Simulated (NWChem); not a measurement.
# Single-point calculation, with input and output: PF₃

The run: single-point calculation of PF₃. Method and program: PBE0/cc-pVDZ, RKS, dispersion D3(0) (NWChem 7.3.0).

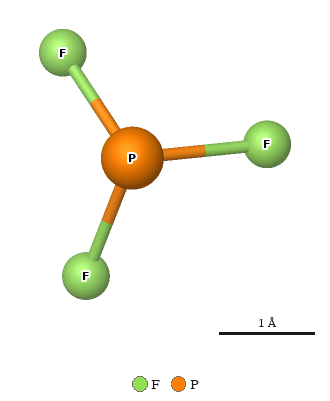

**Figure 1.** The input geometry (ball-and-stick view, seen on its broad side). Bond lengths as drawn: F–P 1.57 Å.

Input file
```
echo
start geom
title "F3P"
memory total 2200 mb
charge 0

geometry units angstroms noautosym nocenter noautoz
 F     -2.179910    -3.718570     2.249700
 P     -1.950850    -2.753420     1.030750
 F     -2.354830    -1.414830     1.748400
 F     -3.316970    -3.016240     0.299670
end

basis "ao basis" spherical bse
 * library cc-pVDZ
end

dft
 xc pbe0
 mult 1
 disp vdw 3
 grid fine
 convergence energy 1e-08
 iterations 100
 mulliken
 noprint "final vectors analysis"
end

task dft
```

Launched with:
```bash
nwchem geom.nw > geom.out
```

Log
```
============================== echo of input deck ==============================
echo
start geom
title "F3P"
memory total 2200 mb
charge 0

geometry units angstroms noautosym nocenter noautoz
 F     -2.179910    -3.718570     2.249700
 P     -1.950850    -2.753420     1.030750
 F     -2.354830    -1.414830     1.748400
 F     -3.316970    -3.016240     0.299670
end

basis "ao basis" spherical bse
 * library cc-pVDZ
end

dft
 xc pbe0
 mult 1
 disp vdw 3
 grid fine
 convergence energy 1e-08
 iterations 100
 mulliken
 noprint "final vectors analysis"
end

task dft
================================================================================

             Northwest Computational Chemistry Package (NWChem) 7.3.0
             --------------------------------------------------------

           Job information
           ---------------

    nwchem branch   = 7.3.0
    use scalapack   = T
    input           = geom.nw
    prefix          = geom.
    data base       = ./geom.db
    status          = startup
    nproc           =        1

           Memory information
           ------------------

    heap     =     72089594 doubles =      550.0 Mbytes
    stack    =     72089599 doubles =      550.0 Mbytes
    global   =    144179200 doubles =     1100.0 Mbytes (distinct from heap & stack)
    total    =    288358393 doubles =     2200.0 Mbytes
    verify   = yes
    hardfail = no

           Directory information
           ---------------------

  0 permanent = .
  0 scratch   = .

                                NWChem Input Module
                                -------------------

                                        F3P
                                        ---

 Scaling coordinates for geometry "geometry" by  1.889725989
 (inverse scale =  0.529177249)

                             Geometry "geometry" -> ""
                             -------------------------

 Output coordinates in angstroms (scale by  1.889725989 to convert to a.u.)

  No.       Tag          Charge          X              Y              Z
 ---- ---------------- ---------- -------------- -------------- --------------
    1 F                    9.0000    -2.17991000    -3.71857000     2.24970000
    2 P                   15.0000    -1.95085000    -2.75342000     1.03075000
    3 F                    9.0000    -2.35483000    -1.41483000     1.74840000
    4 F                    9.0000    -3.31697000    -3.01624000     0.29967000

      Atomic Mass
      -----------

      F                 18.998400
      P                 30.973760

 Effective nuclear repulsion energy (a.u.)     190.7619874961

            Nuclear Dipole moment (a.u.)
            ----------------------------
        X                 Y               Z
 ---------------- ---------------- ----------------
  -188.8368031485  -216.6534185223   102.3119948984

            XYZ format geometry
            -------------------
     4
 geometry
 F                    -2.17991000    -3.71857000     2.24970000
 P                    -1.95085000    -2.75342000     1.03075000
 F                    -2.35483000    -1.41483000     1.74840000
 F                    -3.31697000    -3.01624000     0.29967000

 ==============================================================================
                                internuclear distances
 ------------------------------------------------------------------------------
       center one      |      center two      | atomic units |  angstroms
 ------------------------------------------------------------------------------
    2 P                |   1 F                |     2.96983  |     1.57157
    3 F                |   2 P                |     2.96996  |     1.57164
    4 F                |   2 P                |     2.96984  |     1.57157
 ------------------------------------------------------------------------------
                         number of included internuclear distances:          3
 ==============================================================================

 ==============================================================================
                                 internuclear angles
 ------------------------------------------------------------------------------
        center 1       |       center 2       |       center 3       |  degrees
 ------------------------------------------------------------------------------
    1 F                |   2 P                |   3 F                |    97.55
    1 F                |   2 P                |   4 F                |    97.55
    3 F                |   2 P                |   4 F                |    97.55
 ------------------------------------------------------------------------------
                            number of included internuclear angles:          3
 ==============================================================================

 Summary of "ao basis" -> "" (spherical)
 ------------------------------------------------------------------------------
       Tag                 Description            Shells   Functions and Types
 ---------------- ------------------------------  ------  ---------------------
 *                          cc-pVDZ                   on all atoms

                                 NWChem DFT Module
                                 -----------------

                                        F3P

                      Basis "ao basis" -> "ao basis" (spherical)
                      -----
  [basis functions not shown]

 Summary of "ao basis" -> "ao basis" (spherical)
 ------------------------------------------------------------------------------
       Tag                 Description            Shells   Functions and Types
 ---------------- ------------------------------  ------  ---------------------
 F                          cc-pVDZ                  6       14   3s2p1d
 P                          cc-pVDZ                  8       18   4s3p1d

 Summary of "ao basis" -> "ao basis" (spherical)
 ------------------------------------------------------------------------------
       Tag                 Description            Shells   Functions and Types
 ---------------- ------------------------------  ------  ---------------------
 F                          cc-pVDZ                  6       14   3s2p1d
 P                          cc-pVDZ                  8       18   4s3p1d

  Caching 1-el integrals
  itol2e modified to match energy
  convergence criterion.
  tol_rho modified to match energy
  convergence criterion.

            General Information
            -------------------
          SCF calculation type: DFT
          Wavefunction type:  closed shell.
          No. of atoms     :     4
          No. of electrons :    42
           Alpha electrons :    21
            Beta electrons :    21
          Charge           :     0
          Spin multiplicity:     1
          Use of symmetry is: off; symmetry adaption is: off
          Maximum number of iterations: 100
          AO basis - number of functions:    60
                     number of shells:    26
          Convergence on energy requested:  1.00D-08
          Convergence on density requested:  1.00D-05
          Convergence on gradient requested:  5.00D-04

              XC Information
              --------------
                         PBE0 Method XC Functional
                     Hartree-Fock (Exact) Exchange  0.250
          PerdewBurkeErnzerhof Exchange Functional  0.750
            Perdew 1991 LDA Correlation Functional  1.000 local
           PerdewBurkeErnz. Correlation Functional  1.000 non-local

             Grid Information
             ----------------
          Grid used for XC integration:  fine
          Radial quadrature: Mura-Knowles
          Angular quadrature: Lebedev.
          Tag              B.-S. Rad. Rad. Pts. Rad. Cut. Ang. Pts.
          ---              ---------- --------- --------- ---------
          F                   0.50       70           6.0       590
          P                   1.00      123           6.0       770
          Grid pruning is: on
          Number of quadrature shells:   333
          Spatial weights used:  Erf1

          Convergence Information
          -----------------------
          Convergence aids based upon iterative change in
          total energy or number of iterations.
          Levelshifting, if invoked, occurs when the
          HOMO/LUMO gap drops below (HL_TOL):  1.00D-02
          DIIS, if invoked, will attempt to extrapolate
          using up to (NFOCK): 10 stored Fock matrices.

                    Damping( 0%)  Levelshifting(0.5)       DIIS
                  --------------- ------------------- ---------------
          dE  on:    start            ASAP                start
          dE off:    2 iters        100 iters           100 iters

      Screening Tolerance Information
      -------------------------------
          Density screening/tol_rho:  1.00D-11
          AO Gaussian exp screening on grid/accAOfunc:  18
          CD Gaussian exp screening on grid/accCDfunc:  20
          XC Gaussian exp screening on grid/accXCfunc:  20
          Schwarz screening/accCoul:  1.00D-09

      Dispersion Parameters
      ---------------------

             DFT-D3 Model
          s6 scale factor  :        1.000000000000
          s8 scale factor  :        0.928000000000
          sr6 scale factor :        1.287000000000
          sr8 scale factor :        1.000000000000
              vdW contrib  :       -0.000470840867

      Superposition of Atomic Density Guess
      -------------------------------------

 Sum of atomic energies:        -638.80151272

      Non-variational initial energy
      ------------------------------

 Total energy =    -639.482588
 1-e energy   =   -1269.331849
 2-e energy   =     439.087273
 HOMO         =      -0.319410
 LUMO         =       0.095737

   Time after variat. SCF:      0.4

     ---------------------------------------------
      Total Density - Mulliken Population Analysis
     ---------------------------------------------

    Atom       Charge   Shell Charges
 -----------   ------   -------------------------------------------------------
    1 F    9     9.49   2.00  0.91  1.00  3.47  2.11  0.00
    2 P   15    13.52   2.00  2.01  0.88  0.82  6.00  0.98  0.52  0.30
    3 F    9     9.49   2.00  0.91  1.00  3.47  2.11  0.00
    4 F    9     9.49   2.00  0.91  1.00  3.47  2.11  0.00
   Time prior to 1st pass:      0.4

 Grid_pts file          = ./geom.gridpts.0
 Record size in doubles =  12289        No. of grid_pts per rec  =   3070
 Max. records in memory =     93        Max. recs in file   = *********

           Memory utilization after 1st SCF pass:
           Heap Space remaining (MW):       37.39            37388626
          Stack Space remaining (MW):       72.09            72089148

   convergence    iter        energy       DeltaE   RMS-Dens  Diis-err    time
 ---------------- ----- ----------------- --------- --------- ---------  ------
 d= 0,ls=0.0,diis     1   -640.4468938967 -8.31D+02  2.02D-02  9.92D-01     1.2
 d= 0,ls=0.0,diis     2   -640.4054625159  4.14D-02  9.79D-03  1.68D+00     2.0
 d= 0,ls=0.0,diis     3   -640.5506482556 -1.45D-01  1.28D-03  2.16D-02     2.8
 d= 0,ls=0.0,diis     4   -640.5522069164 -1.56D-03  2.31D-04  5.42D-04     3.7
 d= 0,ls=0.0,diis     5   -640.5522504123 -4.35D-05  1.84D-05  5.86D-07     4.5
 d= 0,ls=0.0,diis     6   -640.5522505105 -9.82D-08  3.60D-06  2.62D-08     5.3
 d= 0,ls=0.0,diis     7   -640.5522505145 -3.98D-09  8.03D-07  7.29D-09     6.0

         Total DFT energy =     -640.552250514462
      One electron energy =    -1268.976131004612
           Coulomb energy =      492.034981777252
    Exchange-Corr. energy =      -54.372617942318
 Nuclear repulsion energy =      190.761987496083

    Dispersion correction =       -0.000470840867

 Numeric. integr. density =       42.000000281943

     Total iterative time =      5.6s

     ---------------------------------------------
      Total Density - Mulliken Population Analysis
     ---------------------------------------------

    Atom       Charge   Shell Charges
 -----------   ------   -------------------------------------------------------
    1 F    9     9.27   2.01  0.90  1.01  3.33  2.02  0.01
    2 P   15    14.19   2.00  2.02  1.01  0.68  6.01  1.42  0.53  0.52
    3 F    9     9.27   2.01  0.90  1.01  3.33  2.02  0.01
    4 F    9     9.27   2.01  0.90  1.01  3.33  2.02  0.01

     -------------------------------------------
      Total Density - Lowdin Population Analysis
     -------------------------------------------

    Atom       Charge   Shell Charges
 -----------   ------   -------------------------------------------------------
    1 F    9     9.14   1.92  0.95  0.89  3.21  2.17  0.01
    2 P   15    14.59   2.00  1.80  0.96  0.81  5.93  1.40  0.91  0.79
    3 F    9     9.14   1.92  0.95  0.89  3.21  2.17  0.01
    4 F    9     9.14   1.92  0.95  0.89  3.21  2.17  0.01

 center of mass
 --------------
 x =  -4.50246636 y =  -5.15806325 z =   2.43983022

 moments of inertia (a.u.)
 ------------------
         339.985628634506          -5.910465628183         -64.459112297631
          -5.910465628183         233.404620593525           3.561039012186
         -64.459112297631           3.561039012186         271.960047147700

     Multipole analysis of the density
     ---------------------------------

     L   x y z        total         alpha         beta         nuclear
     -   - - -        -----         -----         ----         -------
     0   0 0 0     -0.000000    -21.000000    -21.000000     42.000000

     1   1 0 0      0.366592     94.601698     94.601698   -188.836803
     1   0 1 0     -0.020378    108.316520    108.316520   -216.653419
     1   0 0 1     -0.221080    -51.266538    -51.266538    102.311995

     2   2 0 0    -23.176282   -455.798068   -455.798068    888.419854
     2   1 1 0     -1.830738   -489.358632   -489.358632    976.886526
     2   1 0 1      1.545609    215.573219    215.573219   -429.600829
     2   0 2 0    -20.234306   -613.742581   -613.742581   1207.250857
     2   0 1 1      1.109560    265.278503    265.278503   -529.447445
     2   0 0 2    -21.317199   -171.012558   -171.012558    320.707916

 Task  times  cpu:        6.0s     wall:        6.0s
 Total times  cpu:        6.1s     wall:        6.1s
```

Summary

- outcome: converged
- total energy: −640.552251 hartree
- dispersion energy: −0.000471 hartree
- basis functions: 60
- dipole moment: 1.09 D
- hardware: 1 thread of Intel Xeon (Granite Rapids), 16 GiB of memory available, shared host
- wall time: 6.6 s
- peak memory: 0.11 GiB
